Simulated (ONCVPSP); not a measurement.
**Run report: Sb, pseudopotential generation**

- system: antimony (Sb, Z = 51), core [Kr], reference valence 4d10 5s1 5p4, valence charge 15.
- method: ONCV potential, PBE, scalar-relativistic, made with ONCVPSP 4.0.1

Input:
```
# ATOM AND REFERENCE CONFIGURATION
# atsym  z   nc   nv     iexc    psfile
  Sb 51.00    8    3        4      upf
#
#   n    l    f
    1    0    2.00
    2    0    2.00
    2    1    6.00
    3    0    2.00
    3    1    6.00
    3    2   10.00
    4    0    2.00
    4    1    6.00
    4    2   10.00
    5    0    1.00
    5    1    4.00
#
# PSEUDOPOTENTIAL AND OPTIMIZATION
# lmax
    3
#
#   l,   rc,      ep,       ncon, nbas, qcut
    0    1.90    0.00    4    7    3.90
    1    1.90    0.00    4    9    3.80
    2    1.20    0.00    4    9   14.10
    3    1.80    0.08    4    9    6.50
#
# LOCAL POTENTIAL
# lloc, lpopt,  rc(5),   dvloc0
    2    5    1.20    0.00
#
# VANDERBILT-KLEINMAN-BYLANDER PROJECTORs
# l, nproj, debl
    0    3    2.00
    1    2    2.00
    2    0    3.50
    3    2    1.90
#
# MODEL CORE CHARGE
# icmod, fcfact, rcfact
    3    4.00    1.65
#
# LOG DERIVATIVE ANALYSIS
# epsh1, epsh2, depsh
   -3.00    5.00    0.02
#
# OUTPUT GRID
# rlmax, drl
    6.00    0.01
#
# TEST CONFIGURATIONS
# ncnf
    4
# nvcnf
#   n    l    f
    3
    4    2   10.00
    5    0    2.00
    5    1    3.00
#
    3
    4    2   10.00
    5    0    2.00
    5    1    2.00
#
    3
    4    2   10.00
    5    0    2.00
    5    1    1.00
#
    3
    4    2   10.00
    5    0    1.00
    5    1    3.00
#
```

Launched with:
```bash
oncvpsp.x < Sb.dat > Sb.out
```

Log (extracts):
```
ONCVPSP  (Optimized Norm-Conservinng Vanderbilt PSeudopotential)
scalar-relativistic version 4.0.1

#   n    l    f        energy (Ha)
    1    0    2.00    -1.1137722E+03
    2    0    2.00    -1.6952828E+02
    2    1    6.00    -1.5219531E+02
    3    0    2.00    -3.3280315E+01
    3    1    6.00    -2.7630746E+01
    3    2   10.00    -1.9011879E+01
    4    0    2.00    -5.5234795E+00
    4    1    6.00    -3.7942120E+00
    4    2   10.00    -1.2827354E+00
    5    0    1.00    -5.0073549E-01
    5    1    4.00    -1.9868033E-01

Reference configufation results
  iterations    26
  all-electron total energy (Ha)   -6.48115270D+03

Begin loop to  construct optimized pseudo wave functions
and semi-local pseudopoentials for all angular momenta

   Wellstate for l =  0  n =  7
     eigenvalue =   1.4993
     asymptotic potential =   1.9993
     half-point radius =  4.5255

   Wellstate for l =  0  n =  7
     eigenvalue =   3.4993
     asymptotic potential =   3.9993
     half-point radius =  3.1310

Calculating optimized projector #   1

 for l=   0

    Fraction of norm inside rc  0.383555
    Optimizing pswf for qcut=   3.90 a_B^-1,  ecut=   7.62 Ha
    Residual kinetic energy error=  5.68D-04 Ha
 ERROR pspot:  first pseudo wave function has node,          program will stop
 ERROR pspot: try changing psp parameters for this l
```

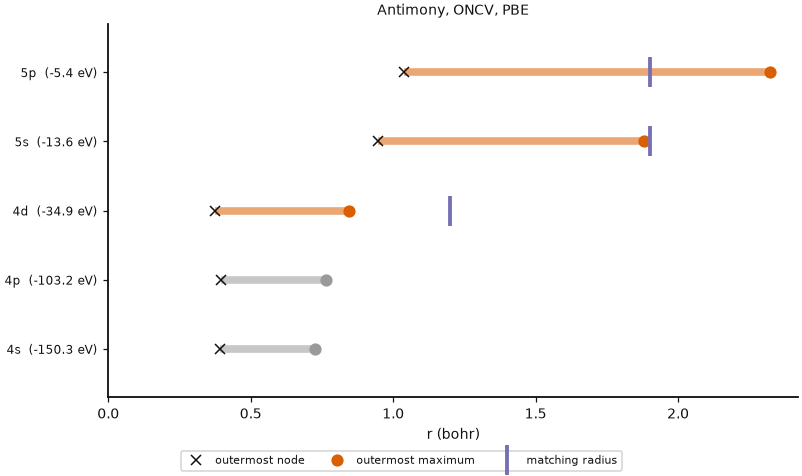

**Figure 1.** Outer shells of the all-electron reference atom: each bar runs from the outermost node (or the nucleus) to the outermost maximum of u(r); the tick is the radius chosen for the pseudo-wave. Shells without a tick have no pseudo-wave of their own. Levels, nodes and maxima are from ld1.x, scalar-relativistic.

- Radii against the shells: 4d: 1.20 bohr, outside the maximum; 5s: 1.90 bohr, outside the maximum; 5p: 1.90 bohr, between node and maximum.

What the run reported:

- outcome: ended with an error
- hardware: 1 CPU thread, shared host

Diagnosis:

The generator stopped with the message “ERROR pspot: first pseudo wave function has node, program will stop”. In words: the optimised pseudo-wave of the first projector has a node, so the radial equation cannot be inverted for a potential. It was at work on the s channel when it stopped.

Run time: the ONCVPSP run behind this lasted 0.37 s of wall time on one thread (processor not recorded).
